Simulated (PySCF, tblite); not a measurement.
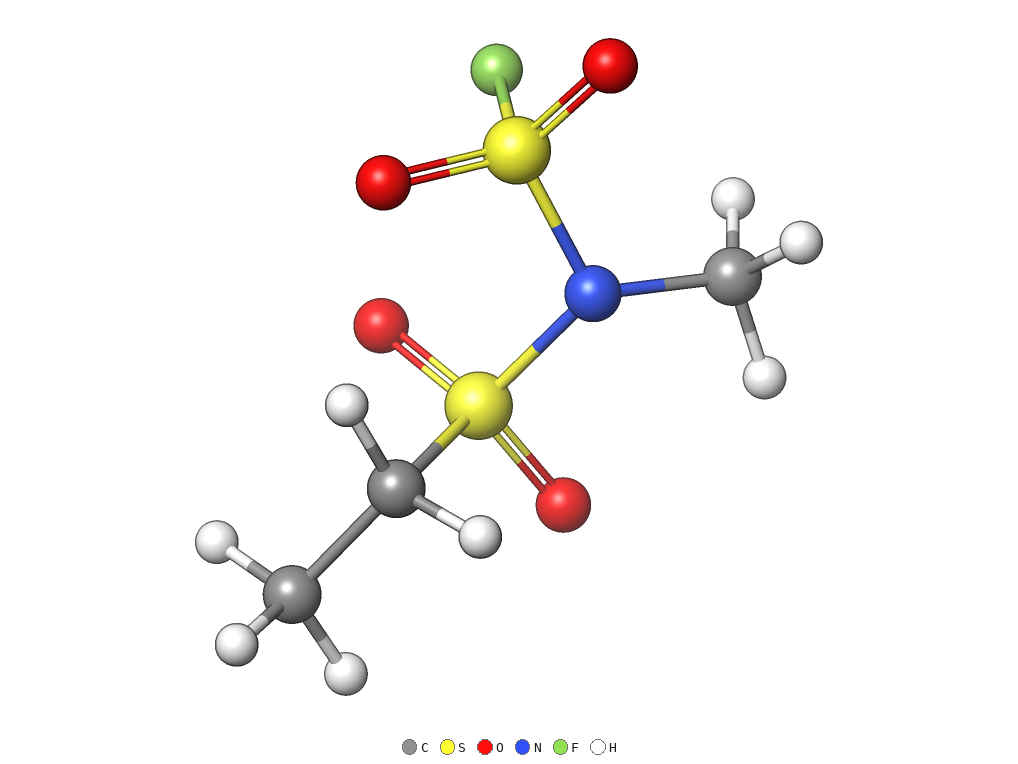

Ball-and-stick drawing of a structure. Double and triple bonds are drawn as two and three sticks.

The geometry was computed by an optimisation with GFN2-xTB. A GFN2-xTB frequency run at this geometry shows a minimum.

What does the picture show?

The molecule is C₃H₈FNO₄S₂. SMILES: `CCS(=O)(=O)N(C)S(=O)(=O)F`. It has no ring. This geometry has C1 symmetry. Coordination, clear cases only: 3 C tetrahedral; 2 S tetrahedral.

The parts below concern this one geometry. Atoms keep their numbers from picture to picture.

**Dipole moment**

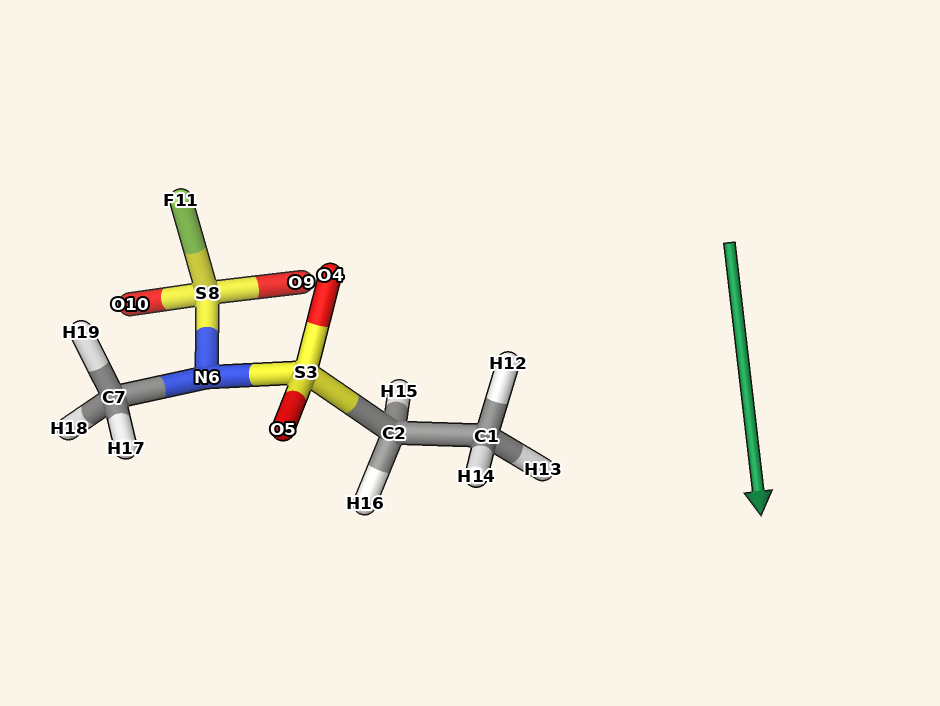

The arrow beside the molecule shows the direction of the dipole moment, from the negative to the positive end (its length means nothing). A GFN2-xTB frequency run at this geometry shows a minimum. Properties computed with PBE0/pcSseg-1, gas phase (PySCF 2.14.0).

How large is the dipole moment?

Answer. 3.51 D; it points from the side of F11 to the side of H16 (the outermost atoms at the two ends).

**NMR shielding**

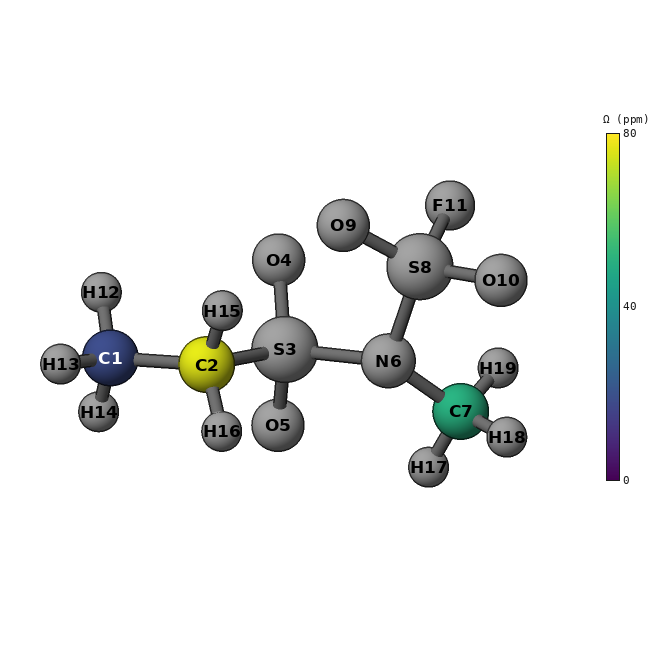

The C atoms are coloured by the span of their shielding tensor. A GFN2-xTB frequency run at this geometry shows a minimum. Properties computed with GIAO PBE0/pcSseg-1 NMR shielding, non-relativistic, gas phase (PySCF 2.14.0). Principal shieldings σ11 ≤ σ22 ≤ σ33, span Ω = σ33 − σ11, skew κ = 3(σiso − σ22)/Ω.

Which C atom has the most anisotropic shielding?

Answer. C2, with a span of 76 ppm.

Give the shielding tensors of the C atoms.

```json
{"atom": "C1", "σ11": "170.8", "σ22": "177.4", "σ33": "189.4", "σiso": "179.2", "Ω": "18.6", "κ": "0.29"}
{"atom": "C2", "σ11": "98.4", "σ22": "112.0", "σ33": "174.5", "σiso": "128.3", "Ω": "76.1", "κ": "0.64"}
{"atom": "C7", "σ11": "135.6", "σ22": "145.8", "σ33": "186.1", "σiso": "155.8", "Ω": "50.5", "κ": "0.59"}
```

Shieldings and span in ppm.

**Quadrupole coupling**

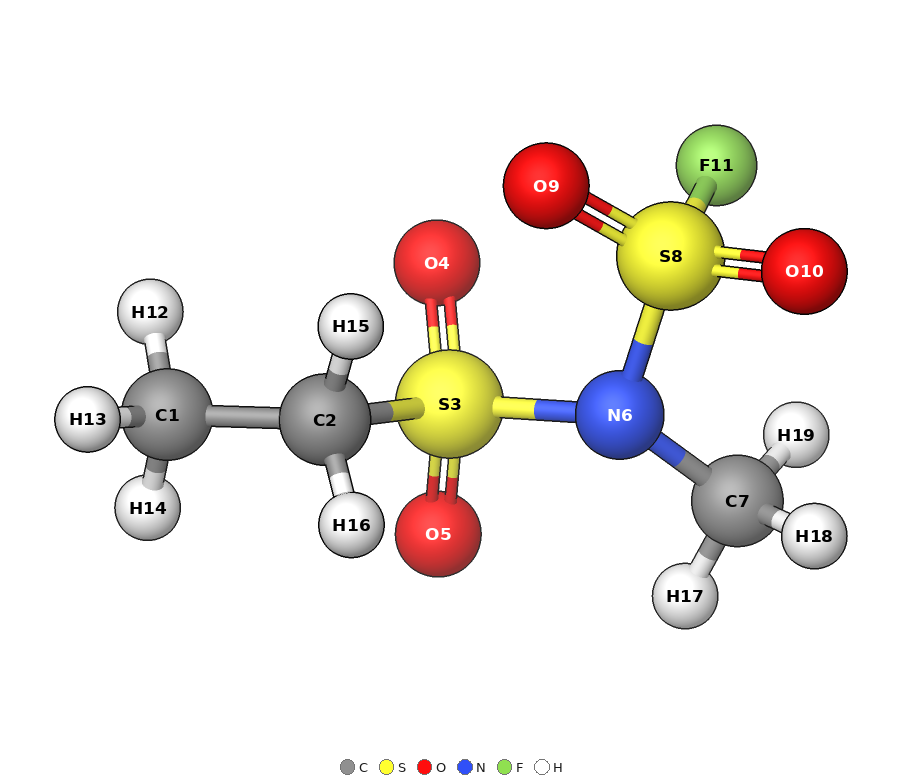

A GFN2-xTB frequency run at this geometry shows a minimum. Electric field gradients from the ground-state density, PBE0/pcSseg-1 (PySCF 2.14.0), non-relativistic apart from any core potentials.

Give the largest field-gradient component, the quadrupole coupling constant and the asymmetry for 33S at S3 (Q = −67.81 mb), 17O at O4 (Q = −25.6 mb), 17O at O5 (Q = −25.6 mb), 14N at N6 (Q = 20.44 mb), 33S at S8 (Q = −67.81 mb), 17O at O9 (Q = −25.6 mb), 17O at O10 (Q = −25.6 mb).

```tsv
atom	V_zz (a.u.)	e²qQ/h (MHz)	η
S3	0.986	−15.71	0.10
O4	1.249	−7.51	0.19
O5	1.303	−7.84	0.24
N6	−1.180	−5.67	0.20
S8	1.084	−17.27	0.80
O9	1.324	−7.96	0.18
O10	1.291	−7.77	0.13
```

**Charges**

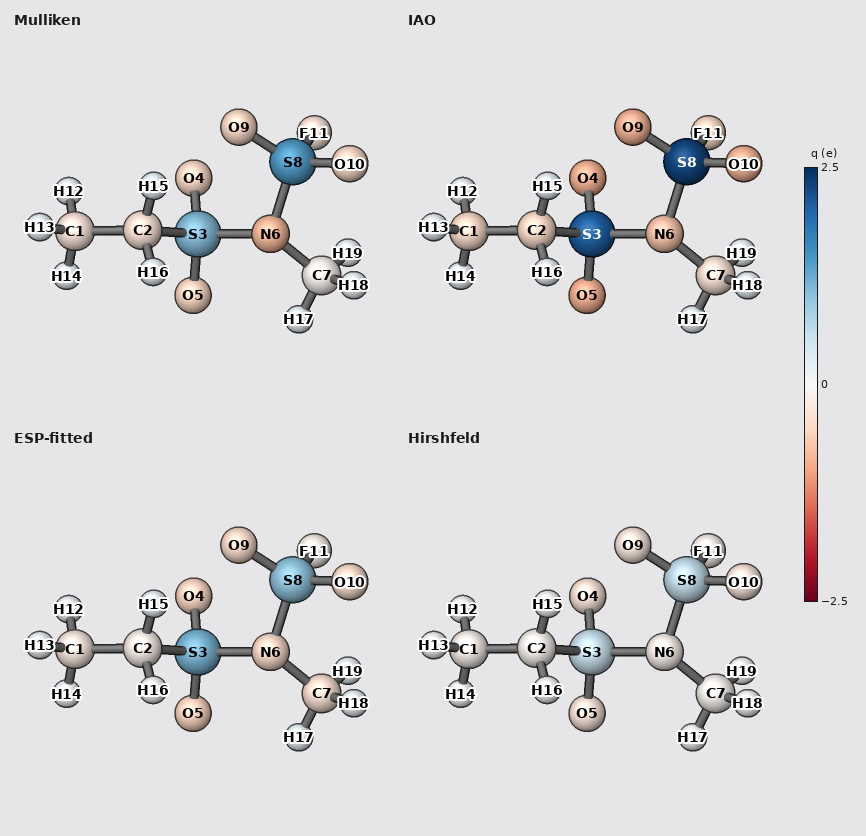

Atomic charges of one calculation by 4 schemes, on one colour scale. A GFN2-xTB frequency run at this geometry shows a minimum. Method: PBE0/pcSseg-1 (PySCF 2.14.0).

Which scheme gives the most polar picture (largest mean size of the charges)?

Answer. The IAO charges are the largest in size here, and the Hirshfeld charges the smallest.

On which atom do the schemes disagree most?

Answer. On S8 (from 0.59 to 2.30 e).

List the charges (e), one line for each set of equivalent atoms.

| atom | Mulliken | IAO | ESP-fitted | Hirshfeld |
| --- | --- | --- | --- | --- |
| C1 | −0.29 | −0.43 | −0.23 | −0.11 |
| C2 | −0.33 | −0.45 | −0.14 | −0.07 |
| S3 | 1.08 | 2.07 | 1.13 | 0.55 |
| O4 | −0.48 | −0.86 | −0.50 | −0.29 |
| O5 | −0.51 | −0.87 | −0.51 | −0.28 |
| N6 | −0.79 | −0.70 | −0.44 | −0.11 |
| C7 | −0.09 | −0.33 | −0.35 | −0.07 |
| S8 | 1.41 | 2.30 | 1.01 | 0.59 |
| O9 | −0.49 | −0.83 | −0.43 | −0.25 |
| O10 | −0.47 | −0.83 | −0.42 | −0.27 |
| F11 | −0.33 | −0.47 | −0.17 | −0.11 |
| H12 | 0.15 | 0.16 | 0.08 | 0.05 |
| H13 | 0.15 | 0.16 | 0.11 | 0.06 |
| H14 | 0.14 | 0.16 | 0.08 | 0.05 |
| H15 | 0.20 | 0.19 | 0.12 | 0.05 |
| H16 | 0.17 | 0.17 | 0.09 | 0.06 |
| H17 | 0.17 | 0.19 | 0.20 | 0.06 |
| H18 | 0.16 | 0.18 | 0.19 | 0.06 |
| H19 | 0.14 | 0.16 | 0.17 | 0.05 |

Mulliken values depend strongly on the basis set and can even reverse the polarity of a bond.

Wall times with 19 atoms in the input: PBE0/pcSseg-1 NMR shielding in PySCF, 56 s, on one thread of Arm Neoverse V1. Time covers all that its run computed. The hosts were shared, so the times are rough.
